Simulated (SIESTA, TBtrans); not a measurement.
# Green-function transport: 2 layers of LiF(001) between Fe(100) leads (relaxed at zero bias, lead layers held), part 4 of 5

Which level of theory is enough for the transmission of 2 layers of LiF(001) between Fe(100) leads (relaxed at zero bias, lead layers held)? The current runs along the third cell vector; the first and last atoms are layers of the leads.

SIESTA 5.4.2 and TBtrans 5.4.2; PBE, numerical atomic orbitals (DZP), PseudoDojo norm-conserving files converted to PSML; other levels are named step by step (the session's first sound run).

So far. Step 3 (The electrode): SIESTA lists orbital radii in bohr. The longest on the lead's atoms, 6.58 bohr, is 3.48 Å, so two such orbitals overlap up to 6.96 Å; the nearest atoms of layers two apart are 10.11 Å apart. The projectors of the pseudopotentials let the Hamiltonian reach a little farther than the overlap. Step 4 (Self-consistent junction, 0 V, case PBE, DZP, periodic): This run is periodic; the leads' self-energies come in only at the next step.

## (5) T(E) at 0 V, case PBE, DZP, periodic

This step: PBE, numerical atomic orbitals (DZP), PseudoDojo norm-conserving files converted to PSML; Hamiltonian of the periodic cell between leads' self-energies (TBtrans 5.4.2).

With the Hamiltonian fixed, the transmission follows on an energy grid along the real axis; no further self-consistency is needed.

Contents of TBT.fdf:

```
TS.Voltage 0 eV
TBT.HS DEV.TSHS
%block TBT.k
  18 0 0 0.0
  0 18 0 0.0
  0 0 1 0.0
%endblock TBT.k
%block TBT.Contour.line
  from -1.02 eV to 1.02 eV
  delta 0.04 eV
  method mid-rule
%endblock TBT.Contour.line
TBT.T.Bulk true
TBT.DOS.Gf true
TBT.T.Eig 0
TBT.Elecs.Eta 0.0001 eV
%include DEV.fdf
```

Launch:

```
$ OMP_NUM_THREADS=1 mpirun -n 4 tbtrans TBT.fdf > periodic.tbt0.out
```

Log:

```text
[set-up: chosen lines alone; mixer, timer, moment and ruler lines and repeats of a warning are left out throughout]
                           *  WELCOME TO TBtrans  *
reinit: Reading from file TBT.fdf
reinit: System Label: DEV
tbt: Number of transport k-points = 164
tbt: Electronic temperature (reference)             =  300.0000 K
tbt: No applied bias
tbt:           >> Electrodes <<
tbt: >> Left
tbt:   Chemical shift                               =    0.000000 eV
tbt:   Electronic temperature                       =  300.000000 K
tbt:   Electrode self-energy imaginary Eta          =  0.1000E-03 eV
tbt: >> Right
tbt:   Chemical shift                               =    0.000000 eV
tbt:   Electronic temperature                       =  300.000000 K
tbt:   Electrode self-energy imaginary Eta          =  0.1000E-03 eV
ts:              >> TBtrans contour <<
 Left principal cell is perfect!
 Right principal cell is perfect!
Region (8): [A]-device
  [ 7 -- 14 ]
  [ 1 -- 6 ]
  [ 15 -- 20 ]
  [ 10 -- 14 ]
Region (3): [TRI] device region
tbt: [memory] sum of electrode and sparse: 9.107 MB
tbt: Estimated file size of DEV.TBT_UP.nc: 11.018 MB
[...]
Currents (ensure entire Fermi function window):
Left -> Right, V [V] / I [A]:  0.00000     V /  0.00000     A
Left -> Right, V [V] / P [W]:  0.00000     V /  0.00000     W
[...]
tbt: Estimated file size of DEV.TBT_DN.nc: 11.018 MB
[...]
Currents (ensure entire Fermi function window):
Left -> Right, V [V] / I [A]:  0.00000     V /  0.00000     A
Left -> Right, V [V] / P [W]:  0.00000     V /  0.00000     W
```

Wall time 10 min (4 MPI ranks of Arm Neoverse V1, shared host); peak memory 0.29 GiB.

Numbers from this step:

```yaml
transmission_of_spin_up: 0.003505
transmission_of_spin_down: 0.006813
open_channels_spin_up: 1.942
open_channels_spin_down: 0.8695
conductance: 0.007461 G₀
conductance_per_area: 7.22e12 S/m²
```

Each spin. Table of transmission by energy, zero at the Fermi level:

```csv
energy (eV),up,down
-1.000,0.00446,0.00625
-0.920,0.00398,0.00388
-0.840,0.00688,0.00791
-0.800,0.00418,0.00878
-0.720,0.00419,0.0203
-0.680,0.00396,0.0302
-0.600,0.00413,0.0174
-0.520,0.00380,0.00806
-0.400,0.00366,0.00360
-0.320,0.00428,0.00261
-0.240,0.0293,0.00194
-0.200,0.00386,0.00163
-0.120,0.00366,0.00143
0.000,0.00351,0.00681
0.040,0.00347,0.0249
0.120,0.00341,2.5e-4
0.200,0.00341,1.1e-4
0.320,0.00360,2.1e-4
0.400,0.00375,2.3e-4
0.480,0.00386,2.0e-4
0.600,0.00398,7.2e-4
0.720,0.00417,9.2e-4
0.800,0.00409,0.00196
0.880,0.00404,0.00218
1.000,0.00389,0.00524
```

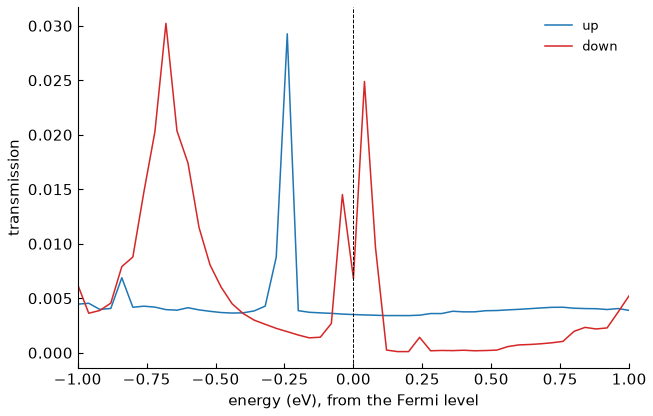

Transmission, plotted against energy.

At the mean Fermi level; k in fractions of b1, b2. Transmission by k, spin up, the first 40 of 164 rows:

```csv
k1,k2,weight,t
-0.4444,0,0.006173,0.009511
-0.3889,0,0.006173,0.006218
-0.3333,0,0.006173,0.002348
-0.2778,0,0.006173,2.98e-5
-0.2222,0,0.006173,0.002288
-0.1667,0,0.006173,0.0109
-0.1111,0,0.006173,0.02342
-0.05556,0,0.006173,0.03405
0,0,0.003086,0.03816
0.5,0,0.003086,9.22e-6
-0.4444,0.05556,0.006173,0.00706
-0.3889,0.05556,0.006173,0.005751
-0.3333,0.05556,0.006173,0.002507
-0.2778,0.05556,0.006173,2.59e-4
-0.2222,0.05556,0.006173,0.001797
-0.1667,0.05556,0.006173,0.009322
-0.1111,0.05556,0.006173,0.01992
-0.05556,0.05556,0.006173,0.03008
0,0.05556,0.006173,0.03405
0.05556,0.05556,0.006173,0.03008
0.1111,0.05556,0.006173,0.01992
0.1667,0.05556,0.006173,0.009322
0.2222,0.05556,0.006173,0.001797
0.2778,0.05556,0.006173,2.59e-4
0.3333,0.05556,0.006173,0.002507
0.3889,0.05556,0.006173,0.005751
0.4444,0.05556,0.006173,0.00706
0.5,0.05556,0.006173,4.68e-10
-0.4444,0.1111,0.006173,0.003028
-0.3889,0.1111,0.006173,0.003003
-0.3333,0.1111,0.006173,0.002021
-0.2778,0.1111,0.006173,5.04e-4
-0.2222,0.1111,0.006173,5.94e-4
-0.1667,0.1111,0.006173,0.004182
-0.1111,0.1111,0.006173,0.01169
-0.05556,0.1111,0.006173,0.01992
0,0.1111,0.006173,0.02342
0.05556,0.1111,0.006173,0.01992
0.1111,0.1111,0.006173,0.01169
0.1667,0.1111,0.006173,0.004182
```

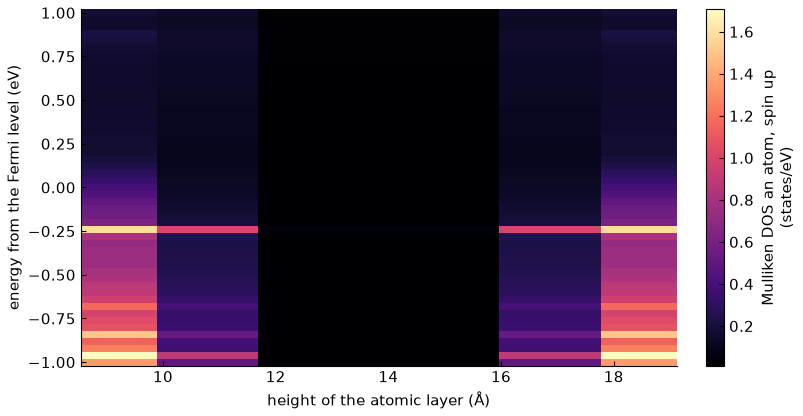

Mulliken DOS an atom, spin up over height of the atomic layer and energy from the Fermi level.

At the mean Fermi level; k in fractions of b1, b2. Transmission by k, spin down, the first 40 of 164 rows:

```csv
k1,k2,weight,t
-0.4444,0,0.006173,0.005718
-0.3889,0,0.006173,2.36e-8
-0.3333,0,0.006173,3.10e-7
-0.2778,0,0.006173,2.32e-6
-0.2222,0,0.006173,8.81e-6
-0.1667,0,0.006173,6.43e-6
-0.1111,0,0.006173,5.77e-6
-0.05556,0,0.006173,6.48e-6
0,0,0.003086,1.52e-5
0.5,0,0.003086,0.008666
-0.4444,0.05556,0.006173,0.01431
-0.3889,0.05556,0.006173,0.04164
-0.3333,0.05556,0.006173,0.04185
-0.2778,0.05556,0.006173,0.136
-0.2222,0.05556,0.006173,1.17e-4
-0.1667,0.05556,0.006173,6.48e-5
-0.1111,0.05556,0.006173,1.73e-4
-0.05556,0.05556,0.006173,7.13e-5
0,0.05556,0.006173,6.48e-6
0.05556,0.05556,0.006173,7.13e-5
0.1111,0.05556,0.006173,1.73e-4
0.1667,0.05556,0.006173,6.48e-5
0.2222,0.05556,0.006173,1.17e-4
0.2778,0.05556,0.006173,0.136
0.3333,0.05556,0.006173,0.04185
0.3889,0.05556,0.006173,0.04164
0.4444,0.05556,0.006173,0.01431
0.5,0.05556,0.006173,0.01365
-0.4444,0.1111,0.006173,5.19e-9
-0.3889,0.1111,0.006173,0.008832
-0.3333,0.1111,0.006173,0.0193
-0.2778,0.1111,0.006173,1.19e-4
-0.2222,0.1111,0.006173,4.33e-7
-0.1667,0.1111,0.006173,1.36e-4
-0.1111,0.1111,0.006173,0.001108
-0.05556,0.1111,0.006173,1.73e-4
0,0.1111,0.006173,5.77e-6
0.05556,0.1111,0.006173,1.73e-4
0.1111,0.1111,0.006173,0.001108
0.1667,0.1111,0.006173,1.36e-4
```

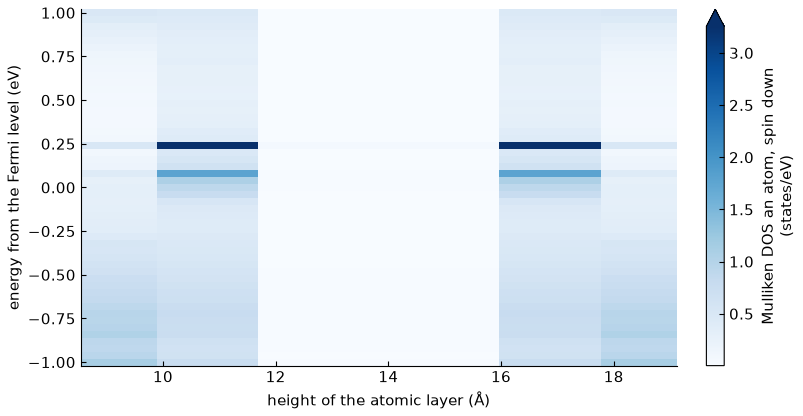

Mulliken DOS an atom, spin down over height of the atomic layer and energy from the Fermi level.

Each spin. Open channels of the lead against energy, zero at the Fermi level:

```csv
energy (eV),up,down
-1.000,2.67,2.23
-0.800,2.56,2.68
-0.600,2.30,2.44
-0.400,2.23,1.88
-0.200,2.20,1.12
0.000,1.94,0.870
0.200,1.28,0.758
0.400,0.978,0.845
0.600,1.10,1.01
0.800,1.10,1.23
1.000,1.13,1.90
```

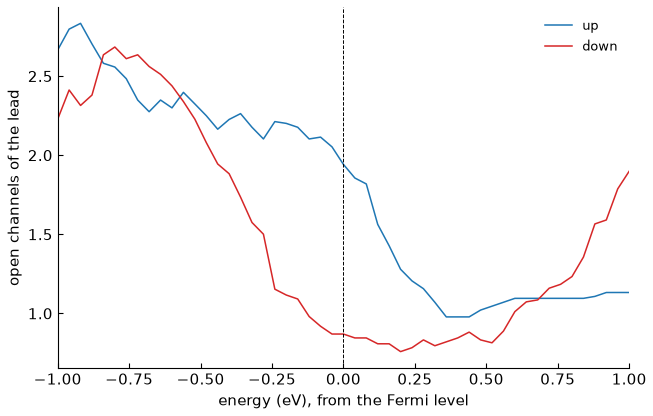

Open channels of the lead, plotted against energy.

Each spin; device region. Density of states against energy, zero at the Fermi level; read off at these points; values in states/eV:

```csv
energy (eV),up,down
-1.000,3.76,3.89
-0.960,5.51,3.21
-0.880,3.08,3.23
-0.840,4.11,3.68
-0.760,2.83,3.50
-0.680,3.17,3.42
-0.640,2.64,3.15
-0.520,2.23,2.74
-0.400,2.05,2.20
-0.280,2.18,1.79
-0.240,5.40,1.59
-0.160,1.56,1.55
-0.040,1.21,2.23
0.000,1.09,2.48
0.040,0.974,2.83
0.160,0.658,1.40
0.280,0.628,1.08
0.400,0.587,0.779
0.520,0.602,0.681
0.640,0.643,0.803
0.760,0.672,0.990
0.880,0.795,1.33
1.000,0.741,1.99
```

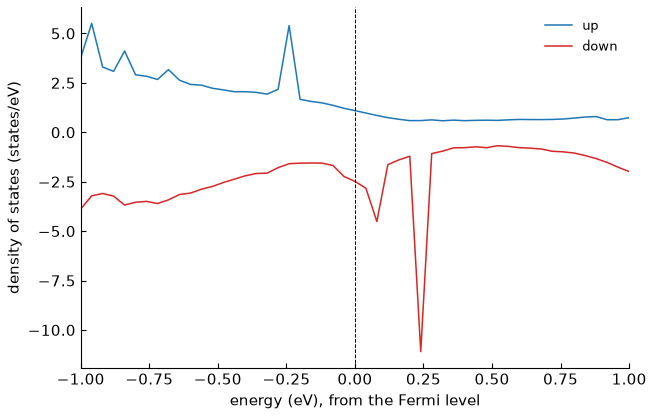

Density of states, plotted against energy. Down spins are drawn negative.

The conductance is 0.00746 G0. That is a thermal mean; T at the Fermi level itself gives 0.00516 G0, and T(E) is not smooth near it. By hand: With G0 = 2e²/h = 77.48 µS, G = 0.00746 × 77.48 µS = 0.578 µS, a resistance of 1.73 MΩ a cell. Per area that is a resistance of 0.139 Ω µm². The largest transmission for spin up lies at normal incidence, 0.038. The largest transmission for spin down lies at k = (-0.28, 0.06), 0.14.

## (6) Self-consistent junction, 0 V, case basis SZP

This step: PBE, numerical atomic orbitals (SZP), PseudoDojo norm-conserving files converted to PSML; periodic run of the junction (SIESTA 5.4.2).

Changed here: basis SZP. A smaller basis is cheaper as a rule and a larger one more complete; the conductance shows what that is worth. The electrode was run again at this level first.

Contents of DEV.fdf:

```
SystemLabel DEV
NumberOfAtoms 20
NumberOfSpecies 3
%block ChemicalSpeciesLabel
  1 26 Fe
  2 9 F
  3 3 Li
%endblock ChemicalSpeciesLabel
LatticeConstant 1.0 Ang
%block LatticeVectors
  2.830000 0.000000 0.000000
  0.000000 2.830000 0.000000
  0.000000 0.000000 27.655000
%endblock LatticeVectors
AtomicCoordinatesFormat Ang
%block AtomicCoordinatesAndAtomicSpecies
  0.000000 0.000000 0.707500 1
  1.415000 1.415000 2.122500 1
  0.000000 0.000000 3.537500 1
  1.415000 1.415000 4.952500 1
  0.000000 0.000000 6.367500 1
  1.415000 1.415000 7.782500 1
  0.000000 0.000000 9.214098 1
  1.415000 1.415000 10.563500 1
  1.415000 1.415000 12.849931 2
  0.000000 0.000000 12.790587 3
  0.000000 0.000000 14.805066 2
  1.415000 1.415000 14.864414 3
  0.000000 0.000000 17.091498 1
  1.415000 1.415000 18.440909 1
  0.000000 0.000000 19.872500 1
  1.415000 1.415000 21.287500 1
  0.000000 0.000000 22.702500 1
  1.415000 1.415000 24.117500 1
  0.000000 0.000000 25.532500 1
  1.415000 1.415000 26.947500 1
%endblock AtomicCoordinatesAndAtomicSpecies
%block DM.InitSpin
  1 2.50
  2 2.50
  3 2.50
  4 2.50
  5 2.50
  6 2.50
  7 2.50
  8 2.50
  13 2.50
  14 2.50
  15 2.50
  16 2.50
  17 2.50
  18 2.50
  19 2.50
  20 2.50
%endblock DM.InitSpin
XC.Functional GGA
XC.Authors PBE
PAO.BasisSize SZP
PAO.EnergyShift 0.01 Ry
PAO.SplitNorm 0.15
Mesh.Cutoff 300 Ry
ElectronicTemperature 300 K
Spin polarized
MaxSCFIterations 200
SCF.MustConverge true
SCF.DM.Tolerance 0.0001
SCF.H.Tolerance 0.001 eV
SCF.Mixer.Method Pulay
SCF.Mixer.Weight 0.05
SCF.Mixer.History 10
WriteMullikenPop 1
PAO.Polarization.NonPerturbative true
%block kgrid.MonkhorstPack
  10 0 0 0.0
  0 10 0 0.0
  0 0 2 0.0
%endblock kgrid.MonkhorstPack
%block TS.Elecs
  Left
  Right
%endblock TS.Elecs
%block TS.Elec.Left
  HS ELEC.TSHS
  DM-init bulk
  chemical-potential Left
  semi-inf-direction -A3
  electrode-position 1
  bulk true
  Eta 0.0001 eV
  Out-of-core true
  tbt.Out-of-core false
%endblock TS.Elec.Left
%block TS.Elec.Right
  HS ELEC.TSHS
  DM-init bulk
  chemical-potential Right
  semi-inf-direction +A3
  electrode-position end -1
  bulk true
  Eta 0.0001 eV
  Out-of-core true
  tbt.Out-of-core false
%endblock TS.Elec.Right
%block TS.ChemPots
  Left
  Right
%endblock TS.ChemPots
%block TS.ChemPot.Left
  mu V/2
  contour.eq
    begin
      C-Left
      T-Left
    end
%endblock TS.ChemPot.Left
%block TS.Contour.C-Left
  part circle
  from -110.0 eV + V/2 to -10 kT + V/2
  points 40
  method g-legendre
%endblock TS.Contour.C-Left
%block TS.Contour.T-Left
  part tail
  from prev to inf
  points 10
  method g-fermi
%endblock TS.Contour.T-Left
%block TS.ChemPot.Right
  mu -V/2
  contour.eq
    begin
      C-Right
      T-Right
    end
%endblock TS.ChemPot.Right
%block TS.Contour.C-Right
  part circle
  from -110.0 eV - V/2 to -10 kT - V/2
  points 40
  method g-legendre
%endblock TS.Contour.C-Right
%block TS.Contour.T-Right
  part tail
  from prev to inf
  points 10
  method g-fermi
%endblock TS.Contour.T-Right
TS.Elecs.Neglect.Principal true
TS.Contours.Eq.Pole 2.5 eV
%block TS.Contours.nEq
  neq
%endblock TS.Contours.nEq
%block TS.Contour.nEq.neq
  part line
  from -|V|/2 - 5 kT to |V|/2 + 5 kT
  delta 0.02 eV
  method mid-rule
%endblock TS.Contour.nEq.neq
Diag.ParallelOverK true
SaveElectrostaticPotential true
DM.UseSaveDM true
SolutionMethod diagon
TS.HS.Save true
```

Launch:

```
$ OMP_NUM_THREADS=1 mpirun -n 4 siesta DEV.fdf > szp.scf0.out
```

Log:

```text
[...]
initatomlists: Number of atoms, orbitals, and projectors:     20   236   330
siesta: k-grid: Number of k-points = 116
Attempting to read DM from file... Failed...
InitMesh: MESH = 30 x 30 x 300 = 270000
[...]
iscf     Eharris(eV)        E_KS(eV)     FreeEng(eV)     dDmax    Ef(eV) dHmax(eV)
[...]
scf:   38   -56282.931709   -56282.931709   -56282.968727  0.000050 -4.361167  0.001991
   scf:   39   -56282.931713   -56282.931711   -56282.968729  0.000065 -4.361031  0.001737
   scf:   40   -56282.931718   -56282.931714   -56282.968732  0.000122 -4.360870  0.001461
   scf:   41   -56282.931715   -56282.931715   -56282.968733  0.000050 -4.360907  0.000980
[...]
SCF Convergence by DM+H criterion
max |DM_out - DM_in|         :     0.0000499971
max |H_out - H_in|      (eV) :     0.0009802619
SCF cycle converged after 41 iterations
siesta:         Total =  -56282.931715
siesta:         Fermi =      -4.360907
Job completed
```

Elapsed: 3.3 min, on 4 MPI ranks; peak memory 0.97 GiB.

This step gave:

| Item | Value |
| --- | --- |
| free energy | -56282.9687 eV |
| Fermi energy | -4.361 eV |
| orbitals | 236 |

Mulliken moment by atom:

```csv
atom,Mulliken moment (μB)
Fe1,2.12
Fe2,2.14
Fe3,2.17
Fe4,2.17
Fe5,2.15
Fe6,2.35
Fe7,2.27
Fe8,3.15
F9,0.03
Li10,-0.03
F11,0.03
Li12,-0.03
Fe13,3.15
Fe14,2.27
Fe15,2.35
Fe16,2.15
Fe17,2.17
Fe18,2.17
Fe19,2.14
Fe20,2.12
```

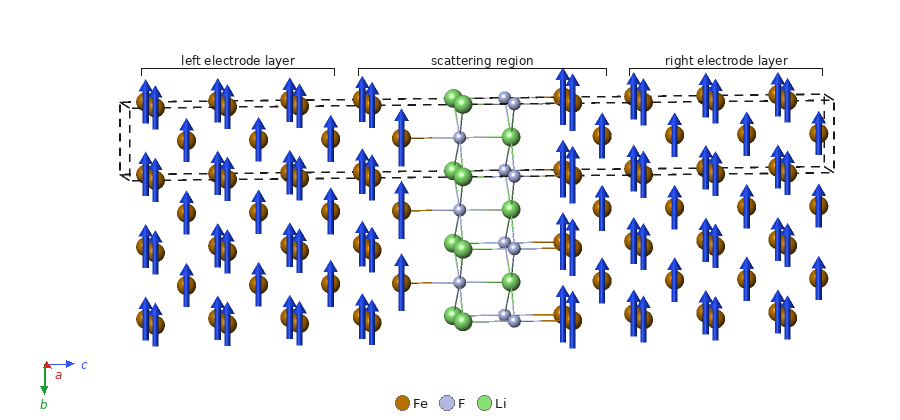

Mulliken moment as arrows, the longest 3.15 μB. Up and down stand for the sign. Arrows give size and sign along the axis of quantisation, drawn up and down the page. 1×3×1 cells are drawn. Some periodic images of atoms are drawn too.

The largest force on an atom between the electrode layers is 0.49 eV/Å.

[end of part 4 of 5]

[Logs are printed without paths, hosts, clocks, repeated set-up lines and the standing remarks that a program may print on its own settings, such as how far it seeks lower states.]

[Hosts, paths, dates, database ids (printed as entryN), source tags and the programs' standing remarks are cut or masked in the printed files.]

[The hand estimate by Mott's formula is printed only where it lies within 25 % of the full integral.]
